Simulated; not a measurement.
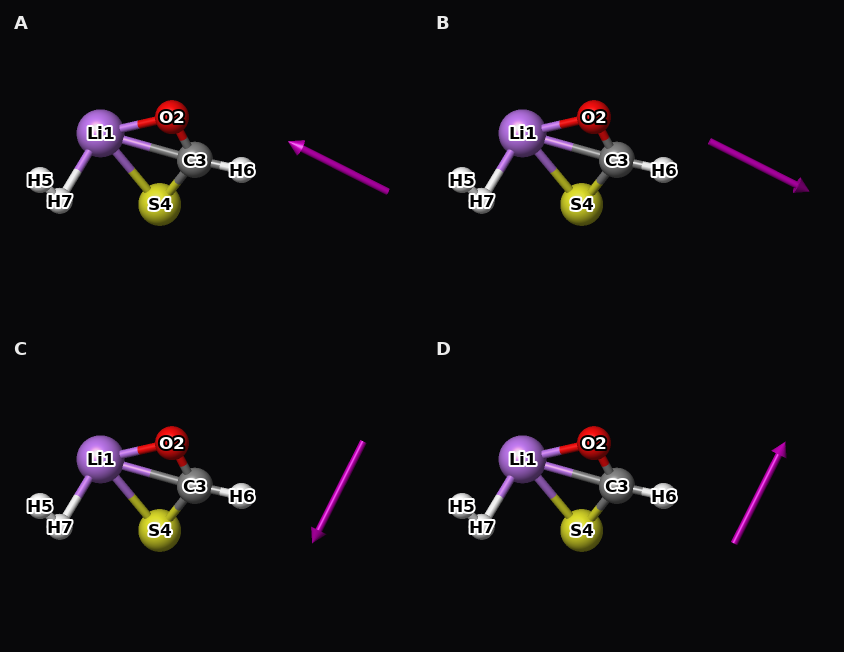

The same molecule four times, each with an arrow. The geometry was computed by an optimisation with PBE-D4/def2-SVP. No frequency run is at hand to confirm it as a minimum. Level of theory: RKS PBE-D4/def2-SVP.

Which arrow points along the dipole moment, from the negative to the positive end?

A. The dipole moment is 3.95 D; it points from the side of H6 to the side of H5 (the outermost atoms at the two ends).

Cost: the run behind this (7 atoms in its input) took 60 s of wall time on 2 threads of Arm Neoverse V1. The host was shared, and the program was a development build.
